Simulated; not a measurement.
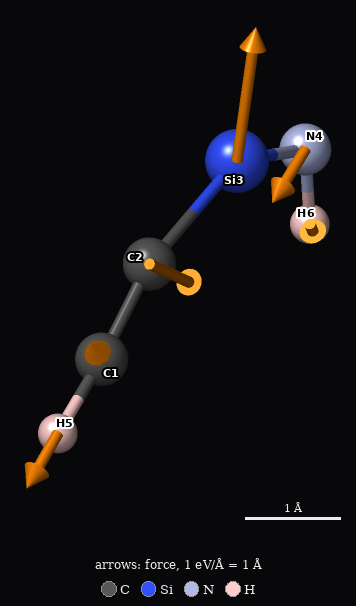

Starting geometry of C2H2NSi (multiplicity 2) with the computed forces as orange arrows. A ball-and-stick model, seen from a free direction.

The run was meant to prepare an end point of a later path (torsion) calculation, from a guessed geometry; whether the relaxed structure still is that end point isn't judged here.

Level of theory: UKS B3LYP-D4/6-31G* in the program.

Input file:
```yaml
crystal:
  periodic: [false, false, false]
  atoms:
    - { symbol: C, position_ang: [1.97418, -0.14445, 0.60734] }
    - { symbol: C, position_ang: [0.81166, -0.03293, 0.2785] }
    - { symbol: Si, position_ang: [-0.98856, -0.36863, 0.17818] }
    - { symbol: "N", position_ang: [-2.22844, -1.21701, 0.76781] }
    - { symbol: H, position_ang: [3.01108, -0.13367, 0.78322] }
    - { symbol: H, position_ang: [-2.10071, -1.90376, 1.5033] }
magnetization:
  spin_polarized: true
  initial_magnetization: 1
basis:
  gaussian: { orbitals: "6-31G*" }
hamiltonian:
  xc: b3lyp
  dispersion: d4
relax:
  f_tol: 0.015
  max_steps: 40
```

Run as
```bash
dft run input.yaml --threads 1 --pin off --max-ram 2048MiB --backend cpu --events-out ev --progress --plain --runs-dir out
```

Is this structure relaxed? If not, where do the atoms go?

It isn't relaxed: the largest force vector, on Si3, is 1.53 eV/Å. The final displacements have little in common with the starting forces (cosine between the two patterns 0.29). The energy falls by 0.760 eV in 20 accepted moves (21 points after the start). The largest force component goes from 1.1 to 0.00091 eV/Å. The line search rejected the trial step at point 8 of the run, counted from 0. The largest move after the best rigid fit is that of H6, 0.74 Å. By element the largest moves are H 0.74 Å, N 0.65 Å, C 0.32 Å, Si 0.02 Å. Near-neighbour distances that change, for instance: C1–H5 1.052 → 1.068 Å, Si3–N4 1.614 → 1.623 Å, C2–Si3 1.834 → 1.826 Å. Among the angles between lasting bonds that change: C2–Si3–N4 146.1° → 112.9°, C1–C2–Si3 159.8° → 170.4°, Si3–N4–H6 121.6° → 128.6°. Among other motions, groups turn about Si3–N4 by about 180°.

The B3LYP-D4/6-31G* relaxation behind this (6 atoms in its input) took 55 s on one thread of Intel Xeon Platinum 8488C (Sapphire Rapids), with a peak memory of 0.18 GiB. The host was shared, and the program was a development build.
